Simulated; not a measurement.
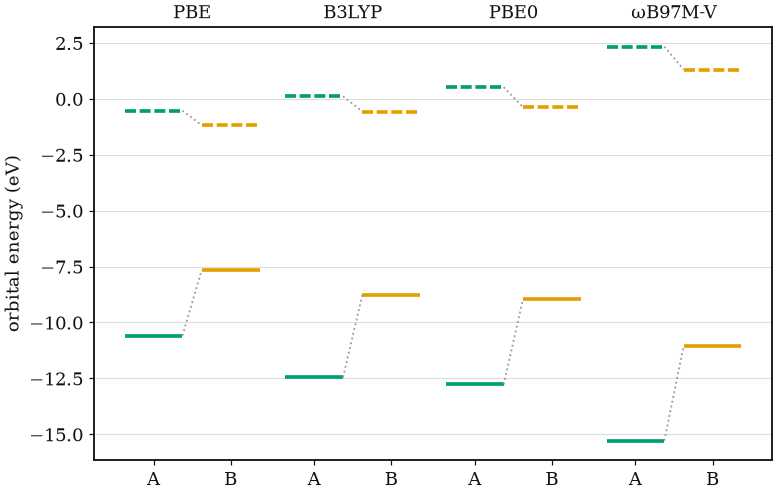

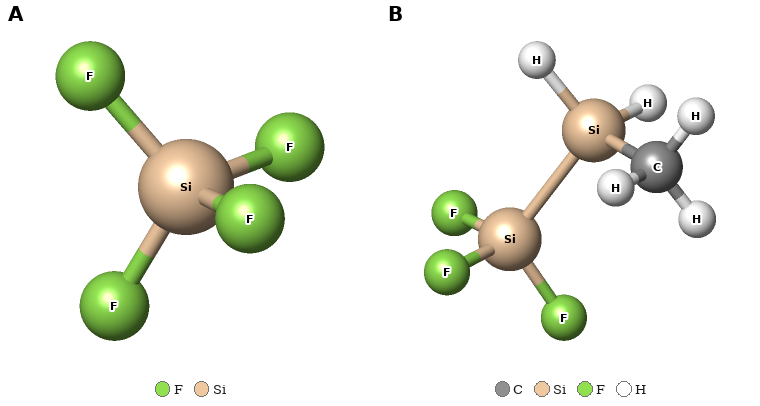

One change: A, SiF₄ (SMILES F[Si](F)(F)F), becomes B, CH₅F₃Si₂ (SMILES C[SiH2][Si](F)(F)F). F on Si is replaced by CH₅Si (bound through Si). HOMO (solid) and LUMO (dashed) computed in def2-TZVPP at PBE0-D4/def2-TZVP geometries, both minima by their frequencies, gas phase. Empty levels above zero depend strongly on the basis.

Q: What does the change do to HOMO and LUMO?

A: PBE: the HOMO rises by 2.93 eV, the LUMO falls by 0.65 eV, and the separation goes from 10.06 to 6.47 eV. B3LYP: the HOMO rises by 3.68 eV, the LUMO falls by 0.68 eV, and the separation goes from 12.56 to 8.20 eV. PBE0: the HOMO rises by 3.81 eV, the LUMO falls by 0.89 eV, and the separation goes from 13.30 to 8.60 eV. ωB97M-V: the HOMO rises by 4.23 eV, the LUMO falls by 1.03 eV, and the separation goes from 17.62 to 12.36 eV.

Q: Do the functionals agree on the effect?

A: They agree on the direction for both levels; the HOMO shift lies between 2.93 and 4.23 eV and the LUMO shift between −1.03 and −0.65 eV, while the separations themselves differ by up to 7.6 eV between functionals.
